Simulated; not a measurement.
**Single-point calculation of RbBr**

- system: RbBr, SMILES [Br][Rb]
- method: revPBE/STO-3G, RKS

A bond length was changed on purpose from its optimised value.

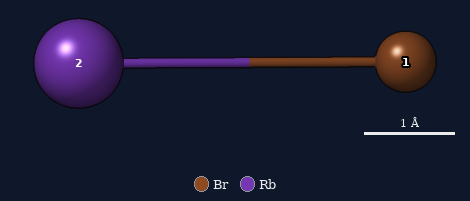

The structure as given in the input (ball-and-stick view, seen on its broad side; atoms are numbered from 1 in the order of the input). Sticks mark near contacts.

The input
```yaml
crystal:
  periodic: [false, false, false]
  atoms:
    - {symbol: Br, position_ang: [0.000000, 0.000000, -0.736156]}
    - {symbol: Rb, position_ang: [0.000000, 0.000000, 2.944744]}
basis:
  gaussian:
    orbitals: STO-3G
hamiltonian:
  xc: {name: revPBE}
accuracy: high
```

Hardware: 1 thread of Arm Neoverse V1, 24 GiB of memory available, shared host.

Command:
```bash
dft run in.yaml --threads 1 --pin off --max-ram 2610MiB --events-out events.jsonl --progress --plain --runs-dir runs
```

What the program printed
```
Functional definition: revPBE
  name "revPBE"
  parameter kappa = 1.245
  parameter beta = 0.06672455060314922
  exchange = pbe_x(kappa = kappa, mu = beta*pi^2/3)
  correlation = pbe_c(beta = beta)
484 factors; integrals over basis functions are off by at most 6.3e-9 eV
mean field evaluation 1: about -148426.1085 eV, gradient 1.0e1 eV
mean field evaluation 2: about -148401.7076 eV, gradient 3.9e1 eV
mean field evaluation 4: about -148426.7958 eV, gradient 8.4e0 eV
mean field evaluation 8: about -148427.4332 eV, gradient 4.0e-1 eV
mean field evaluation 16: about -148427.4352 eV, gradient 1.5e-7 eV
mean field -148427.43516648 eV, -5454.6076346393 hartree, gradient 3.9e-8 eV, S^2 0.000000; 0 other end points of the search recorded, 0 dependent functions left out
reference -148427.43516893 eV, -5454.6076347292 hartree; 36, 36 occupied and 4, 4 virtual orbitals, 484 factors
Total energy: -148427.43516893 eV, -5454.6076347292 hartree
```

Summary

- outcome: converged
- total energy: −5454.607635 hartree
- basis functions: 40
- SCF solution under orbital rotations: stable
- wall time: 2.2 s
- peak memory: 0.12 GiB
